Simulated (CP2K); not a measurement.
## Core excitations of methyl isocyanate

Where do the core excitations of methyl isocyanate lie (C K and N K edges), and which settings decide that?

Calculated with CP2K 2026.2; linear-response TDDFT with core-valence separation, all-electron GAPW.

## (1) Set-up

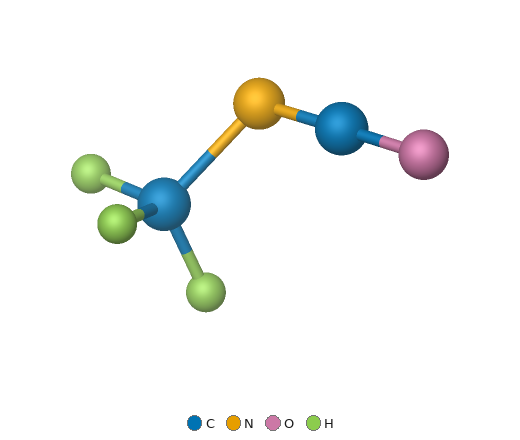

The cell as given, tilted (carbon blue, nitrogen orange, oxygen pink, hydrogen green).

Bond lengths: C1–N2 1.462 Å, N2–C3 1.173 Å, C3–O4 1.175 Å, C1–H5 1.097 Å, C1–H6 1.095 Å, C1–H7 1.097 Å. Angles: C1–N2–C3 113.6°, N2–C1–H5 111.6°, N2–C1–H6 109.0°, N2–C1–H7 111.6°, H5–C1–H6 107.6°, H5–C1–H7 109.2°, H6–C1–H7 107.6°, N2–C3–O4 179.4°.

## (2) Geometry

The start structure is a rough guess, built from the bonding pattern.

File run.inp:

```
&GLOBAL
  PROJECT mol
  RUN_TYPE GEO_OPT
  PRINT_LEVEL LOW
  PREFERRED_DIAG_LIBRARY SCALAPACK
&END GLOBAL
&MOTION
  &GEO_OPT
    OPTIMIZER BFGS
    MAX_ITER 60
    MAX_FORCE 6.0E-4
    MAX_DR 6.0E-3
    RMS_DR 3.0E-3
  &END GEO_OPT
&END MOTION
&FORCE_EVAL
  &DFT
    BASIS_SET_FILE_NAME BASIS_MOLOPT_UZH
    POTENTIAL_FILE_NAME POTENTIAL_UZH
    CHARGE 0
    &MGRID
      CUTOFF 320
      REL_CUTOFF 40
    &END MGRID
    &SCF
      EPS_SCF 1.0E-6
      MAX_SCF 60
    &END SCF
    &XC
      &XC_FUNCTIONAL PBE
      &END XC_FUNCTIONAL
    &END XC
  &END DFT
  &SUBSYS
    &CELL
      ABC 12 12 12
      PERIODIC XYZ
    &END CELL
    &TOPOLOGY
      &CENTER_COORDINATES
      &END CENTER_COORDINATES
    &END TOPOLOGY
    &COORD
      C    -0.800300    0.022100    0.014800
      N     0.427900    0.814000    0.068400
      C     1.405200    0.169500   -0.006800
      O     2.377200   -0.486600   -0.082900
      H    -0.888400   -0.524100   -0.932000
      H    -1.661700    0.693700    0.090600
      H    -0.860000   -0.688500    0.847900
    &END COORD
    &KIND C
      BASIS_SET TZV2P-MOLOPT-PBE-GTH-q4
      POTENTIAL GTH-PBE-q4
    &END KIND
    &KIND N
      BASIS_SET TZV2P-MOLOPT-PBE-GTH-q5
      POTENTIAL GTH-PBE-q5
    &END KIND
    &KIND O
      BASIS_SET TZV2P-MOLOPT-PBE-GTH-q6
      POTENTIAL GTH-PBE-q6
    &END KIND
    &KIND H
      BASIS_SET TZV2P-MOLOPT-PBE-GTH-q1
      POTENTIAL GTH-PBE-q1
    &END KIND
  &END SUBSYS
&END FORCE_EVAL
```

Started as:

```
$ OMP_NUM_THREADS=2 cp2k.psmp -i run.inp -o run.out
```

Numbers of over 12 decimals in the logs are rounded to 6 here.

The log of the run:

```text
 [... set-up and first SCF ...]
    15 DIIS/Diag.  0.90E-06    1.1     0.00000049       -39.1082739901 -1.56E-12
  *** SCF run converged in    15 steps ***
  Electronic density on regular grids:        -21.9999999925        0.0000000075
  Core density on regular grids:               21.9999999988       -0.0000000012
  Total charge density on r-space grids:        0.0000000063
  Total charge density g-space grids:           0.0000000063
  Overlap energy of the core charge distribution:               6.67042e-06
[...]
Total charge density on r-space grids:        0.0000000328
  Total charge density g-space grids:           0.0000000328
  Overlap energy of the core charge distribution:               3.55669e-06
  Self energy of the core charge distribution:                -97.271522
  Core Hamiltonian energy:                                     28.950509
  Hartree energy:                                              39.733891
  Exchange-correlation energy:                                -10.535428
  Total energy:                                               -39.122547
 ENERGY| Total FORCE_EVAL ( QS ) energy [hartree]            -39.122547
```

Wall time 4.8 min (2 threads of Intel Xeon Platinum 8559C (Emerald Rapids), shared host); peak memory 0.97 GiB.

The optimisation converged. Bond lengths (Å): C1–N2 1.445, N2–C3 1.210, C3–O4 1.189, C–H 1.095 to 1.099.

## (3) C K edge, PBEh(45%), aug-cc-pVDZ

One atom of each bonding pattern is excited: C1 (bonded to N and 3 H) and C3 (bonded to N and O).

File run.inp:

```
&GLOBAL
  PROJECT mol
  RUN_TYPE ENERGY
  PRINT_LEVEL LOW
  PREFERRED_DIAG_LIBRARY SCALAPACK
&END GLOBAL
&FORCE_EVAL
  &DFT
    BASIS_SET_FILE_NAME EMSL_BASIS_SETS
    POTENTIAL_FILE_NAME POTENTIAL
    AUTO_BASIS RI_XAS MEDIUM
    CHARGE 0
    &MGRID
      CUTOFF 300
      REL_CUTOFF 50
      NGRIDS 5
    &END MGRID
    &QS
      METHOD GAPW
    &END QS
    &POISSON
      PERIODIC NONE
      PSOLVER WAVELET
    &END POISSON
    &SCF
      SCF_GUESS ATOMIC
      EPS_SCF 1.0E-07
      MAX_SCF 60
    &END SCF
    &XC
      &XC_FUNCTIONAL
        &HYB_GGA_XC_PBEH
          _BETA 0.45
        &END HYB_GGA_XC_PBEH
      &END XC_FUNCTIONAL
      &HF
        FRACTION 0.45
        &MEMORY
          MAX_MEMORY 3600
        &END MEMORY
      &END HF
    &END XC
    &XAS_TDP
      &DONOR_STATES
        DEFINE_EXCITED BY_INDEX
        ATOM_LIST 1 3
        STATE_TYPES 1s 1s
        N_SEARCH 4
        LOCALIZE
      &END DONOR_STATES
      TAMM_DANCOFF T
      N_EXCITED 30
      GRID C 150 200
      &KERNEL
        RI_REGION 3
        &XC_FUNCTIONAL
          &HYB_GGA_XC_PBEH
            _BETA 0.45
          &END HYB_GGA_XC_PBEH
        &END XC_FUNCTIONAL
        &EXACT_EXCHANGE
          FRACTION 0.45
        &END EXACT_EXCHANGE
      &END KERNEL
    &END XAS_TDP
    &LOCALIZE
    &END LOCALIZE
  &END DFT
  &SUBSYS
    &CELL
      ABC 13 13 13
      PERIODIC NONE
    &END CELL
    &TOPOLOGY
      &CENTER_COORDINATES
      &END CENTER_COORDINATES
    &END TOPOLOGY
    &COORD
      C    -0.912421    0.037428    0.017546
      N     0.461376    0.480851    0.084017
      C     1.571140    0.008575   -0.017018
      O     2.712079   -0.316222   -0.093086
      H    -1.121299   -0.465034   -0.937410
      H    -1.570204    0.908587    0.104842
      H    -1.140672   -0.654185    0.841110
    &END COORD
    &KIND C
      BASIS_SET aug-cc-pVDZ
      POTENTIAL ALL
    &END KIND
    &KIND N
      BASIS_SET aug-cc-pVDZ
      POTENTIAL ALL
    &END KIND
    &KIND O
      BASIS_SET aug-cc-pVDZ
      POTENTIAL ALL
    &END KIND
    &KIND H
      BASIS_SET aug-cc-pVDZ
      POTENTIAL ALL
    &END KIND
  &END SUBSYS
&END FORCE_EVAL
```

The log of the run:

```text
[banner, memory and clock lines left out]
 [... set-up lines ...]
 [... banner ...]
 TOTAL NUMBERS AND MAXIMUM NUMBERS
  Total number of            - Atomic kinds:                                   4
                             - Atoms:                                          7
                             - Shell sets:                                    47
                             - Shells:                                        51
                             - Primitive Cartesian functions:                 89
                             - Cartesian basis functions:                    127
                             - Spherical basis functions:                    119
  Maximum angular momentum of the orbital basis functions:                     2
 SCF PARAMETERS         Density guess:                                    ATOMIC
                        max_scf:                                              60
                        max_scf_history:                                       0
                        max_diis:                                              4
                        eps_scf:                                        1.00E-07
                        eps_scf_history:                                0.00E+00
                        eps_diis:                                       1.00E-01
                        eps_eigval:                                     1.00E-05
                        level_shift [a.u.]:                             0.000000
                        Mixing method:                           DIRECT_P_MIXING
                        No outer SCF
 Extrapolation method: initial_guess
 Number of electrons:                                                         30
 Number of occupied orbitals:                                                 15
 Number of molecular orbitals:                                                15
 Number of orbital functions:                                                119
 Number of independent orbital functions:                                    119
 SCF WAVEFUNCTION OPTIMIZATION
  Step     Update method      Time    Convergence         Total energy    Change
     1 P_Mix/Diag. 0.40E+00    6.7     0.52560645      -208.6629442493 -2.09E+02
     2 P_Mix/Diag. 0.40E+00    2.3     0.32061609      -208.1878706171  4.75E-01
     3 P_Mix/Diag. 0.40E+00    2.3     0.19466418      -207.9803931726  2.07E-01
     4 P_Mix/Diag. 0.40E+00    2.3     0.11810136      -207.8850045055  9.54E-02
     5 P_Mix/Diag. 0.40E+00    2.2     0.07166424      -207.8385466799  4.65E-02
     6 DIIS/Diag.  0.46E-02    2.2     0.04685137      -207.8146577941  2.39E-02
     7 DIIS/Diag.  0.60E-03    2.2     0.00008507      -207.7847218354  2.99E-02
     8 DIIS/Diag.  0.58E-03    2.2     0.00090936      -207.7847219025 -6.70E-08
     9 DIIS/Diag.  0.24E-03    2.2     0.00009284      -207.7847229562 -1.05E-06
    10 DIIS/Diag.  0.14E-03    2.2     0.00007813      -207.7847230284 -7.22E-08
    11 DIIS/Diag.  0.48E-04    2.1     0.00003601      -207.7847230442 -1.57E-08
    12 DIIS/Diag.  0.53E-04    2.2     0.00001777      -207.7847230451 -9.91E-10
    13 DIIS/Diag.  0.18E-04    2.2     0.00001015      -207.7847230463 -1.20E-09
    14 DIIS/Diag.  0.39E-05    2.2     0.00000222      -207.7847230466 -2.03E-10
    15 DIIS/Diag.  0.14E-05    2.2     0.00000067      -207.7847230466 -1.24E-11
    16 DIIS/Diag.  0.12E-05    2.2     0.00000061      -207.7847230466 -1.14E-12
    17 DIIS/Diag.  0.47E-06    2.2     0.00000024      -207.7847230466 -6.82E-13
    18 DIIS/Diag.  0.46E-06    2.3     0.00000019      -207.7847230466 -1.71E-13
    19 DIIS/Diag.  0.12E-06    2.1     0.00000007      -207.7847230466  1.42E-13
  *** SCF run converged in    19 steps ***
  Electronic density on regular grids:        -22.5517744486        7.4482255514
  Core density on regular grids:               30.0000000000       -0.0000000000
  Hard and soft densities (Lebedev):         -135.4881036285     -128.0398777134
  Total Rho_soft + Rho1_hard - Rho1_soft      -30.0000003636
  Total charge density (r-space):              -0.0000003636
  Total Rho_soft + Rho0_soft (g-space):        -0.0000004128
  Overlap energy of the core charge distribution:               1.36197e-05
  Self energy of the core charge distribution:               -183.166612
  Core Hamiltonian energy:                                    -27.208357
  Hartree energy:                                              63.084869
  Exchange-correlation energy:                                 -6.423093
  Hartree-Fock Exchange energy:                               -11.788634
  GAPW| Exc from hard and soft atomic rho1:                    -8.964459
  GAPW| local Eh = 1 center integrals:                        -33.318451
  Total energy:                                              -207.784723
  !===========================================================================!
  !                              XAS TDP                                      !
  !    Starting TDDFPT driven X-rays absorption spectroscopy calculations     !
  !===========================================================================!
  # Create and initialize the XAS_TDP environment
 LOCALIZE| The spread relative to a set of orbitals is computed
 LOCALIZE| Orbitals to be localized: Those with index between          1 and        4
 LOCALIZE| Spread defined by the Berry phase operator
 LOCALIZE| Optimal unitary transformation generated by Jacobi algorithm
  XAS_TDP| Reference calculation: Restricted Closed-Shell Kohn-Sham
  XAS_TDP| Tamm-Dancoff Approximation (TDA): On
  XAS_TDP| Transition Dipole Representation: VELOCITY
  XAS_TDP| EPS_PGF_XAS: 1.0E-05 (= EPS_PGF_ORB)
  XAS_TDP| EPS_FILTER: 1.0E-10
  XAS_TDP| Radial Grid(s) Info: Kind,  na,  nr
                                   C, 150, 200
  XAS_TDP| RI Region's Radius:  3.00 Ang
  XAS_TDP| XC Kernel Functional(s) used for the kernel:
 [... set-up lines ...]
  XAS_TDP| Exact Exchange Kernel: Yes
  EXACT_EXCHANGE| Scale: 0.450
  EXACT_EXCHANGE| Potential : Coulomb
  EXACT_EXCHANGE| EPS_SCREENING: 1.0E-08
  XAS_TDP| Overlap matrix occupation:  1.00
  # Localizing core orbitals for better identification
    Spread Functional     sum_in -w_i ln(|z_in|^2)    sum_in w_i(1-|z_in|^2)
                          sum_in w_i(1-|z_in|^2)/n
    Initial Spread (Berry) :                 0.3212668004        0.3209696965
                                             0.0802424241
    Localization by iterative Jacobi rotation
    Localization  for spin   1 converged in      1 iterations
    Spread Functional     sum_in -w_i ln(|z_in|^2)    sum_in w_i(1-|z_in|^2)
                          sum_in w_i(1-|z_in|^2)/n
    Total Spread (Berry) :                   0.3212659507        0.3209688485
                                             0.0802422121
  # Diagonalize localized MOs wrt the KS matrix in the subspace of each excited
    atom for better donor state identification.
  # Assign the relevant subset of the    4  lowest energy MOs to excited atoms
                    Associated    Associated        Distance to   MO spread (Ang^2)
  Spin  MO index    atom index     atom kind    MO center (Ang)   -w_i ln(|z_ij|^2)
     1         3             3             C          6.381E-05           2.757E-02
     1         4             1             C          9.226E-05           2.756E-02
  # Integrating the xc kernel on the atomic grids ...
      Excited atom, natoms in RI_REGION:
                 1                    6
                 3                    6
  # Computing the RI 3-center Coulomb integrals ...
  # Computing the RI 3-center Exchange integrals for batch    1(/   1) of 2 atoms of kind: C
  # Start of calculations for donor state of type 1s for atom   1 of kind C
    The following localized MO(s) have been associated with the donor state(s)
    based on the overlap with the components of a minimal STO basis:
                                             Spin   MO index     overlap(sum)
                                                1          4          0.99484
    The next best overlap for spin 1 is 0.00000 for MO with index    1
    Mulliken population analysis retricted to the associated MO(s) yields:
                                                  Spin  MO index     charge
                                                     1         4      0.995
    Calculations done:
    First singlet XAS excitation energy (eV):                284.797744
  # Start of calculations for donor state of type 1s for atom   3 of kind C
    The following localized MO(s) have been associated with the donor state(s)
    based on the overlap with the components of a minimal STO basis:
                                             Spin   MO index     overlap(sum)
                                                1          3          1.00922
    The next best overlap for spin 1 is 0.00000 for MO with index    1
    Mulliken population analysis retricted to the associated MO(s) yields:
                                                  Spin  MO index     charge
                                                     1         3      1.011
    Calculations done:
    First singlet XAS excitation energy (eV):                284.219203
  !===========================================================================!
  !     End of TDDFPT driven X-rays absorption spectroscopy calculations      !
  !===========================================================================!
 ENERGY| Total FORCE_EVAL ( QS ) energy [hartree]           -207.784723
```

Elapsed: 56 s, on 2 threads; peak memory 1.4 GiB; 90 s of CPU time.

119 basis functions. The leading line of an atom is its first one with 35 % of the strongest within 2.5 eV of its lowest line over the strength cut. The first lines with a strength over 0.0015, states within 0.01 eV together:

| atom | energy (eV) | states | strength, one atom |
| --- | --- | --- | --- |
| C1 (bonded to N and 3 H) | 284.80 | 1 | 0.0109 |
|  | 285.20 | 1 | 0.0314 |
|  | 285.72 | 1 | 0.0233 |
|  | 285.96 | 1 | 0.0221 |
|  | 286.38 | 1 | 0.0056 |
|  | 287.61 | 1 | 0.0040 |
|  | 287.85 | 1 | 0.0021 |
| C3 (bonded to N and O) | 284.22 | 1 | 0.0733 |
|  | 285.31 | 1 | 0.0757 |
|  | 287.48 | 1 | 0.0023 |
|  | 289.25 | 1 | 0.0021 |
|  | 291.60 | 1 | 0.0019 |
|  | 294.33 | 1 | 0.0071 |
|  | 294.71 | 1 | 0.0017 |

On this uncorrected scale the thresholds (GW2X ionisation energy less its shift, from the run below) lie at C1 287.6 and C3 290.0 eV; lines above them are discretised continuum.

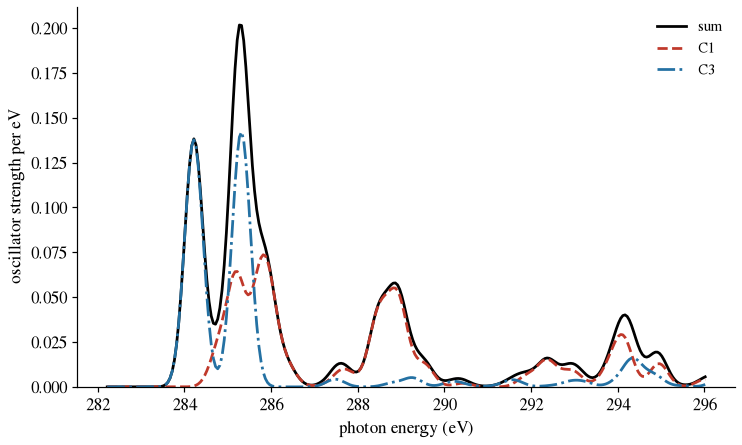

The C K spectrum of all atoms, Gaussian full width 0.5 eV.

## (4) GW2X correction, C K edge

Changed: GW2X switched on. The orbitals of the earlier run with this functional and basis are copied in, so most of the SCF is skipped.

run.inp, as its differences from that of step 3:

```diff
@@ -25,3 +25,3 @@
     &SCF
-      SCF_GUESS ATOMIC
+      SCF_GUESS RESTART
       EPS_SCF 1.0E-07
@@ -64,2 +64,4 @@
       &END KERNEL
+      &GW2X
+      &END GW2X
     &END XAS_TDP
```

The log of the run:

```text
 [... SCF ...]
 Total energy:                                              -207.784723
 [...]
  # Start of calculations for donor state of type 1s for atom   1 of kind C
    The following localized MO(s) have been associated with the donor state(s)
    based on the overlap with the components of a minimal STO basis:
                                             Spin   MO index     overlap(sum)
                                                1          4          0.99484
    The next best overlap for spin 1 is 0.00000 for MO with index    1
    Mulliken population analysis retricted to the associated MO(s) yields:
                                                  Spin  MO index     charge
                                                     1         4      0.995
    - GW2X correction for donor MO with spin  1 and MO index    4:
                             iteration                convergence (eV)
                                     1                       11.212507
                                     2                        1.299286
                                     3                        0.008455
      Final GW2X shift for this donor MO (eV):   6.561565
    Calculations done:
    First singlet XAS excitation energy (eV):                291.359309
    Ionization potentials for XPS (GW2X):                    294.166810
  # Start of calculations for donor state of type 1s for atom   3 of kind C
    The following localized MO(s) have been associated with the donor state(s)
    based on the overlap with the components of a minimal STO basis:
                                             Spin   MO index     overlap(sum)
                                                1          3          1.00922
    The next best overlap for spin 1 is 0.00000 for MO with index    1
    Mulliken population analysis retricted to the associated MO(s) yields:
                                                  Spin  MO index     charge
                                                     1         3      1.011
    - GW2X correction for donor MO with spin  1 and MO index    3:
                             iteration                convergence (eV)
                                     1                       10.904004
                                     2                        1.246490
                                     3                        0.007823
      Final GW2X shift for this donor MO (eV):   6.955577
    Calculations done:
    First singlet XAS excitation energy (eV):                291.174779
    Ionization potentials for XPS (GW2X):                    296.916388
  !===========================================================================!
  !     End of TDDFPT driven X-rays absorption spectroscopy calculations      !
  !===========================================================================!
 ENERGY| Total FORCE_EVAL ( QS ) energy [hartree]           -206.805500
```

Elapsed: 18 s, on 2 threads; peak memory 1.4 GiB.

The closing ENERGY line (-206.806 Ha) differs from the SCF total energy (-207.785 Ha); it is printed after the GW2X step and isn't used here.

Against PBEh(45%) in aug-cc-pVDZ, the leading lines move by +6.56 eV (C1, to 291.76) and +6.96 eV (C3, to 291.18).

| atom | GW2X shift (eV) | core ionisation energy (eV) | leading line (eV) | term value (eV) |
| --- | --- | --- | --- | --- |
| C1 | 6.56 | 294.17 | 291.76 | 2.41 |
| C3 | 6.96 | 296.92 | 291.18 | 5.74 |

(Continued in part 2 of 2.)

[Banner, clock and machine lines of the logs are left out without a mark of their own.]

[Logs are printed without paths, hosts, clocks, repeated set-up lines and the standing remarks that a program may print on its own settings, such as how far it seeks lower states.]

[Hosts, paths, dates, database ids (printed as entryN), source tags and the programs' standing remarks are cut or masked in the printed files.]
